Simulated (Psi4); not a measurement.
**Energy and gradient calculation of Si$_{2}$H$_{5}$O$_{2}$**

Si$_{2}$H$_{5}$O$_{2}$, multiplicity 2, computed with HF/aug-cc-pVDZ, UHF (Psi4 1.11).

The geometry comes from this level: PBE0-D4/def2-TZVP.

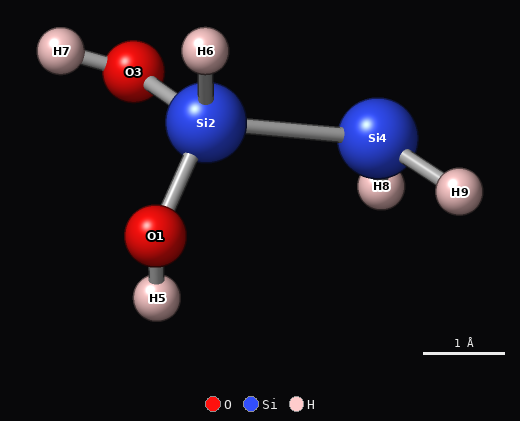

Figure 1. The input geometry (ball-and-stick view, seen at a tilt; atoms are numbered from 1 in the order of the input). Bond lengths as drawn: H–O 0.96 Å, H–Si 1.48 to 1.49 Å, O–Si 1.65 Å and Si–Si 2.33 Å.

### Input (calc.inp)
```
memory 1600 MB

molecule {
  0 2
  O      0.977800     1.346300    -0.652900
  Si     0.627900     0.002600     0.233700
  O      1.015600    -1.393100    -0.547700
  Si    -1.631500    -0.274800     0.734700
  H      0.462100     1.496400    -1.447300
  H      1.454900     0.190700     1.451300
  H      1.938600    -1.537200    -0.765700
  H     -2.473500    -0.787500    -0.381000
  H     -2.283400     0.910000     1.357900
  symmetry c1
}

set basis aug-cc-pVDZ
set reference uhf
set scf_type df
set guess sadno

result = gradient("hf")
print_variables()
```

Launched with:
```bash
psi4 -i calc.inp -o calc.out -n 1
```

### Output
```
Psi4 1.11 release

gradient() will perform analytic gradient computation.

   => Loading Basis Set <=

    Name: AUG-CC-PVDZ
    Role: ORBITAL
    Keyword: BASIS

         ---------------------------------------------------------
                                   SCF
                              UHF Reference
                        1 Threads,   1525 MiB Core
         ---------------------------------------------------------

  ==> Geometry <==

    Molecular point group: c1
    Full point group: C1

    Geometry (in Angstrom), charge = 0, multiplicity = 2:

       Center              X                  Y                   Z               Mass
    ------------   -----------------  -----------------  -----------------  -----------------
         O            0.946630080422     1.433298339675    -0.740080042542    15.994914619570
         SI           0.596730080422     0.089598339675     0.146519957458    27.976926534650
         O            0.984430080422    -1.306101660325    -0.634880042542    15.994914619570
         SI          -1.662669919578    -0.187801660325     0.647519957458    27.976926534650
         H            0.430930080422     1.583398339675    -1.534480042542     1.007825032230
         H            1.423730080422     0.277698339675     1.364119957458     1.007825032230
         H            1.907430080422    -1.450201660325    -0.852880042542     1.007825032230
         H           -2.504669919578    -0.700501660325    -0.468180042542     1.007825032230
         H           -2.314569919578     0.996998339675     1.270719957458     1.007825032230

  Running in c1 symmetry.

  Rotational constants: A =      0.21258  B =      0.09897  C =      0.07533 [cm^-1]
  Rotational constants: A =   6372.92529  B =   2967.10062  C =   2258.44264 [MHz]
  Nuclear repulsion =  218.273633133301928

  Charge       = 0
  Multiplicity = 2
  Electrons    = 49
  Nalpha       = 25
  Nbeta        = 24

  ==> Algorithm <==

  SCF Algorithm Type is DF.
  DIIS enabled.
  MOM disabled.
  Fractional occupation disabled.
  Guess Type is SADNO.
  Energy threshold   = 1.00e-08
  Density threshold  = 1.00e-08
  Integral threshold = 1.00e-12

  ==> Primary Basis <==

  Basis Set: AUG-CC-PVDZ
    Blend: AUG-CC-PVDZ
    Number of shells: 65
    Number of basis functions: 145
    Number of Cartesian functions: 153
    Spherical Harmonics?: true
    Max angular momentum: 2

   => Loading Basis Set <=

    Name: (AUG-CC-PVDZ AUX)
    Role: JKFIT
    Keyword: DF_BASIS_SCF

  ==> Integral Setup <==

  DFHelper Memory: AOs need 0.098 GiB; user supplied 1.118 GiB.
  SCF_SUBTYPE=INCORE selected. In-core MEM_DF algorithm will be used.
  Using in-core AOs.

  ==> MemDFJK: Density-Fitted J/K Matrices <==

    J tasked:                   Yes
    K tasked:                   Yes
    wK tasked:                   No
    Memory [MiB]:              1144
    Algorithm:                 Core
    Schwarz Cutoff:           1E-12
    Mask sparsity (%):       0.1237
    Fitting Condition:        1E-10

   => Auxiliary Basis Set <=

  Basis Set: (AUG-CC-PVDZ AUX)
    Blend: AUG-CC-PVDZ-JKFIT
    Number of shells: 196
    Number of basis functions: 588
    Number of Cartesian functions: 677
    Spherical Harmonics?: true
    Max angular momentum: 3

  Minimum eigenvalue in the overlap matrix is 3.8322492721E-04.
  Reciprocal condition number of the overlap matrix is 3.9458339992E-05.
    Using symmetric orthogonalization.

  ==> Pre-Iterations <==

   -------------------------------------------------------
    Irrep   Nso     Nmo     Nalpha   Nbeta   Ndocc  Nsocc
   -------------------------------------------------------
     A        145     145      25      24      24       1
   -------------------------------------------------------
    Total     145     145      25      24      24       1
   -------------------------------------------------------

  ==> Iterations <==

                           Total Energy        Delta E     RMS |[F,P]|

   @DF-UHF iter   1:  -729.10132010532163   -7.29101e+02   1.28671e-02 ADIIS/DIIS
   @DF-UHF iter   2:  -730.49484731736311   -1.39353e+00   2.06584e-03 ADIIS/DIIS
   @DF-UHF iter   3:  -730.56656243152133   -7.17151e-02   5.94102e-04 ADIIS/DIIS
   @DF-UHF iter   4:  -730.57438081756982   -7.81839e-03   2.19775e-04 ADIIS/DIIS
   @DF-UHF iter   5:  -730.57564496584769   -1.26415e-03   9.27283e-05 DIIS
   @DF-UHF iter   6:  -730.57589648716612   -2.51521e-04   4.29889e-05 DIIS
   @DF-UHF iter   7:  -730.57599515227685   -9.86651e-05   1.73928e-05 DIIS
   @DF-UHF iter   8:  -730.57601495483163   -1.98026e-05   7.01465e-06 DIIS
   @DF-UHF iter   9:  -730.57601793920378   -2.98437e-06   3.50925e-06 DIIS
   @DF-UHF iter  10:  -730.57601848165655   -5.42453e-07   1.43461e-06 DIIS
   @DF-UHF iter  11:  -730.57601863629282   -1.54636e-07   5.00066e-07 DIIS
   @DF-UHF iter  12:  -730.57601865585696   -1.95641e-08   1.75563e-07 DIIS
   @DF-UHF iter  13:  -730.57601865791105   -2.05409e-09   6.48539e-08 DIIS
   @DF-UHF iter  14:  -730.57601865814456   -2.33513e-10   2.49858e-08 DIIS
   @DF-UHF iter  15:  -730.57601865817503   -3.04681e-11   9.61782e-09 DIIS
  Energy and wave function converged.

  ==> Post-Iterations <==

   @Spin Contamination Metric:   9.518872586E-03
   @S^2 Expected:                7.500000000E-01
   @S^2 Observed:                7.595188726E-01
   @S   Expected:                5.000000000E-01
   @S   Observed:                5.000000000E-01

    Orbital Energies [Eh]
    ---------------------

    Alpha Occupied:

       1A    -68.839091     2A    -68.783600     3A    -20.575181
       4A    -20.574935     5A     -6.178322     6A     -6.134169
       7A     -4.286052     8A     -4.284814     9A     -4.284470
      10A     -4.246554    11A     -4.237055    12A     -4.236719
      13A     -1.366068    14A     -1.344076    15A     -0.787528
      16A     -0.724137    17A     -0.703101    18A     -0.601629
      19A     -0.585319    20A     -0.569636    21A     -0.509117
      22A     -0.500881    23A     -0.484689    24A     -0.415841
      25A     -0.321598

    Alpha Virtual:

      26A      0.032537    27A      0.043412    28A      0.053338
      29A      0.059933    30A      0.072227    31A      0.074850
      32A      0.078592    33A      0.082171    34A      0.087185
      35A      0.098129    36A      0.105058    37A      0.133185
      38A      0.151898    39A      0.160641    40A      0.165613
      41A      0.181534    42A      0.203102    43A      0.207926
      44A      0.214633    45A      0.216861    46A      0.237888
      47A      0.247590    48A      0.258789    49A      0.266794
      50A      0.273190    51A      0.283303    52A      0.312158
      53A      0.323754    54A      0.332725    55A      0.350919
      56A      0.354958    57A      0.372031    58A      0.379440
      59A      0.392246    60A      0.408176    61A      0.416240
      62A      0.427530    63A      0.437881    64A      0.456869
      65A      0.469918    66A      0.475546    67A      0.484612
      68A      0.502896    69A      0.508715    70A      0.520826
      71A      0.539232    72A      0.571426    73A      0.581902
      74A      0.596906    75A      0.616694    76A      0.632996
      77A      0.643608    78A      0.654393    79A      0.672159
      80A      0.675334    81A      0.701781    82A      0.715426
      83A      0.741067    84A      0.747283    85A      0.769059
      86A      0.782816    87A      0.804970    88A      0.813461
      89A      0.820962    90A      0.840890    91A      0.864797
      92A      0.932523    93A      0.957800    94A      0.995297
      95A      1.020414    96A      1.029652    97A      1.047779
      98A      1.077076    99A      1.148863   100A      1.192932
     101A      1.211292   102A      1.231845   103A      1.238152
     104A      1.262061   105A      1.293458   106A      1.329782
     107A      1.384533   108A      1.422640   109A      1.446295
     110A      1.524502   111A      1.554547   112A      1.624468
     113A      1.668893   114A      1.707362   115A      1.765165
     116A      1.830551   117A      1.873466   118A      1.964551
     119A      1.996121   120A      2.041642   121A      2.075188
     122A      2.097526   123A      2.120632   124A      2.139529
     125A      2.195267   126A      2.260787   127A      2.325181
     128A      2.369431   129A      2.403179   130A      2.481419
     131A      2.533936   132A      2.713637   133A      2.849322
     134A      2.956424   135A      3.034551   136A      3.643906
     137A      3.679719   138A      3.694126   139A      3.709597
     140A      3.741676   141A      3.745079   142A      3.763972
     143A      3.814138   144A      4.240553   145A      4.247992

    Beta Occupied:

       1A    -68.839120     2A    -68.778045     3A    -20.575087
       4A    -20.573654     5A     -6.178328     6A     -6.126032
       7A     -4.286200     8A     -4.285200     9A     -4.284183
      10A     -4.233022    11A     -4.232814    12A     -4.224448
      13A     -1.364198    14A     -1.341931    15A     -0.781278
      16A     -0.719049    17A     -0.666772    18A     -0.600620
      19A     -0.582714    20A     -0.563217    21A     -0.507155
      22A     -0.499319    23A     -0.480551    24A     -0.404540

    Beta Virtual:

      25A      0.021243    26A      0.034076    27A      0.044428
      28A      0.059063    29A      0.063551    30A      0.074492
      31A      0.076361    32A      0.080605    33A      0.087079
      34A      0.098766    35A      0.102075    36A      0.108052
      37A      0.140799    38A      0.158738    39A      0.169352
      40A      0.184510    41A      0.202888    42A      0.212309
      43A      0.213369    44A      0.220597    45A      0.240457
      46A      0.243791    47A      0.249726    48A      0.260282
      49A      0.272630    50A      0.275964    51A      0.287852
      52A      0.317837    53A      0.326619    54A      0.337422
      55A      0.356820    56A      0.368077    57A      0.378518
      58A      0.383856    59A      0.396162    60A      0.417606
      61A      0.423228    62A      0.430624    63A      0.450168
      64A      0.463225    65A      0.474490    66A      0.482481
      67A      0.488282    68A      0.506309    69A      0.511806
      70A      0.524349    71A      0.542623    72A      0.579060
      73A      0.589725    74A      0.606899    75A      0.623721
      76A      0.635471    77A      0.649139    78A      0.668244
      79A      0.679589    80A      0.685677    81A      0.717479
      82A      0.722577    83A      0.748248    84A      0.760993
      85A      0.772554    86A      0.791671    87A      0.812452
      88A      0.826371    89A      0.830877    90A      0.850396
      91A      0.869212    92A      0.952802    93A      0.961795
      94A      1.000224    95A      1.027701    96A      1.032597
      97A      1.048829    98A      1.079389    99A      1.152802
     100A      1.194270   101A      1.212667   102A      1.233405
     103A      1.240883   104A      1.265044   105A      1.295959
     106A      1.331001   107A      1.385666   108A      1.423647
     109A      1.447730   110A      1.526363   111A      1.555396
     112A      1.625181   113A      1.669602   114A      1.709360
     115A      1.766107   116A      1.831291   117A      1.874433
     118A      1.966739   119A      1.997593   120A      2.041320
     121A      2.075344   122A      2.097744   123A      2.120752
     124A      2.139684   125A      2.197036   126A      2.262271
     127A      2.325183   128A      2.372261   129A      2.403135
     130A      2.481613   131A      2.534272   132A      2.714462
     133A      2.850065   134A      2.956654   135A      3.034825
     136A      3.645187   137A      3.680518   138A      3.695046
     139A      3.711301   140A      3.742130   141A      3.746106
     142A      3.765247   143A      3.815289   144A      4.240634
     145A      4.248903

    Final Occupation by Irrep:
              A
    DOCC [    24 ]
    SOCC [     1 ]
    NA   [    25 ]
    NB   [    24 ]

  @DF-UHF Final Energy:  -730.57601865817503

   => Energetics <=

    Nuclear Repulsion Energy =            218.2736331333019280
    One-Electron Energy =               -1446.9972447203272168
    Two-Electron Energy =                 498.1475929288503153
    Total Energy =                       -730.5760186581749167

  UHF NO Occupations:
  HONO-2 :   23  A 1.9995055
  HONO-1 :   24  A 1.9962138
  HONO-0 :   25  A 1.0000000
  LUNO+0 :   26  A 0.0037862
  LUNO+1 :   27  A 0.0004945
  LUNO+2 :   28  A 0.0004089
  LUNO+3 :   29  A 0.0000580

Computation Completed

Properties will be evaluated at   0.000000,   0.000000,   0.000000 [a0]

Properties computed using the SCF density matrix

 Multipole Moments:

 ------------------------------------------------------------------------------------
     Multipole            Electronic (a.u.)      Nuclear  (a.u.)        Total (a.u.)
 ------------------------------------------------------------------------------------

 L = 1.  Multiply by 2.5417464519 to convert [e a0] to [Debye]
 Dipole X            :          1.1866961           -1.0050056            0.1816905
 Dipole Y            :         -0.6642497            0.6616283           -0.0026213
 Dipole Z            :         -0.1673793           -0.1961953           -0.3635746
 Magnitude           :                                                    0.4064539

 ------------------------------------------------------------------------------------

	total time  =          3 seconds =       0.05 minutes

         ------------------------------------------------------------
                                   SCF GRAD
         ------------------------------------------------------------

  ==> Geometry <==

    Molecular point group: c1
    Full point group: C1

    Geometry (in Angstrom), charge = 0, multiplicity = 2:

       Center              X                  Y                   Z               Mass
    ------------   -----------------  -----------------  -----------------  -----------------
         O            0.946630080422     1.433298339675    -0.740080042542    15.994914619570
         SI           0.596730080422     0.089598339675     0.146519957458    27.976926534650
         O            0.984430080422    -1.306101660325    -0.634880042542    15.994914619570
         SI          -1.662669919578    -0.187801660325     0.647519957458    27.976926534650
         H            0.430930080422     1.583398339675    -1.534480042542     1.007825032230
         H            1.423730080422     0.277698339675     1.364119957458     1.007825032230
         H            1.907430080422    -1.450201660325    -0.852880042542     1.007825032230
         H           -2.504669919578    -0.700501660325    -0.468180042542     1.007825032230
         H           -2.314569919578     0.996998339675     1.270719957458     1.007825032230

  Nuclear repulsion =  218.273633133301928

  ==> Basis Set <==

  Basis Set: AUG-CC-PVDZ
    Blend: AUG-CC-PVDZ
    Number of shells: 65
    Number of basis functions: 145
    Number of Cartesian functions: 153
    Spherical Harmonics?: true
    Max angular momentum: 2

  ==> DFJKGrad: Density-Fitted SCF Gradients <==

    Gradient:                    1
    J tasked:                  Yes
    K tasked:                  Yes
    wK tasked:                  No
    Integrals threads:           1
    Memory [MiB]:             1144
    Schwarz Cutoff:          1E-12
    Fitting Condition:       1E-10

   => Auxiliary Basis Set <=

  Basis Set: (AUG-CC-PVDZ AUX)
    Blend: AUG-CC-PVDZ-JKFIT
    Number of shells: 196
    Number of basis functions: 588
    Number of Cartesian functions: 677
    Spherical Harmonics?: true
    Max angular momentum: 3

  -Total Gradient:
     Atom            X                  Y                   Z
    ------   -----------------  -----------------  -----------------
       1        0.007467138212    -0.014381833517     0.025861555781
       2        0.002824337308    -0.002636252272    -0.017998966668
       3       -0.023680003392     0.014999283615     0.012240361788
       4        0.007421981508     0.001577262928    -0.003313297049
       5       -0.010823502040     0.001609248068    -0.014454468907
       6        0.000237287074     0.001233193528     0.000172201813
       7        0.017336693727    -0.001534939833    -0.003325382171
       8       -0.000631874007    -0.000452314621     0.000544479464
       9       -0.000152058400    -0.000413647895     0.000273515952

	total time  =          1 seconds =       0.02 minutes

  Variable Map:
  ----------------------------------------------------------------------------
  "CURRENT ENERGY"           =>    -730.576018658175
  "CURRENT REFERENCE ENERGY" =>    -730.576018658175
  "DD SOLVATION ENERGY"      =>       0.000000000000
  "HF KINETIC ENERGY"        =>     730.367438910712
  "HF POTENTIAL ENERGY"      =>   -1460.943457568887
  "HF TOTAL ENERGY"          =>    -730.576018658175
  "HF VIRIAL RATIO"          =>       2.000285581936
  "NUCLEAR REPULSION ENERGY" =>     218.273633133302
  "ONE-ELECTRON ENERGY"      =>   -1446.997244720327
  "PCM POLARIZATION ENERGY"  =>       0.000000000000
  "PE ENERGY"                =>       0.000000000000
  "SCF ITERATION ENERGY"     =>    -730.576018658175
  "SCF ITERATIONS"           =>      15.000000000000
  "SCF TOTAL ENERGY"         =>    -730.576018658175
  "TWO-ELECTRON ENERGY"      =>     498.147592928850

  Array Variable Map:
  ----------------------------------------------------------------------------
  "CURRENT DIPOLE"           =>       0.181690543365 ... -0.363574592020 1 by 3
  "CURRENT GRADIENT"         =>       0.007467138212 ... 0.000273515952 9 by 3
  "HF TOTAL GRADIENT"        =>       0.007467138212 ... 0.000273515952 9 by 3
  "SCF DIPOLE"               =>       0.181690543365 ... -0.363574592020 1 by 3
  "SCF TOTAL ENERGIES"       =>    -729.101320105322 ... -730.576018658175 1 by 15
  "SCF TOTAL GRADIENT"       =>       0.007467138212 ... 0.000273515952 9 by 3

    Psi4 run time: 0:00:04.53
```

### Results in brief

| quantity | value |
| --- | --- |
| outcome | converged |
| total energy | −730.576019 hartree |
| basis functions | 145 |
| largest force | 1.573 eV/Å |
| ⟨S²⟩ | 0.760 |
| dipole moment | 1.03 D |
| hardware | 1 thread of Intel Xeon (Granite Rapids), 16 GiB of memory available, shared host |
| wall time | 5.4 s |
| peak memory | 0.35 GiB |
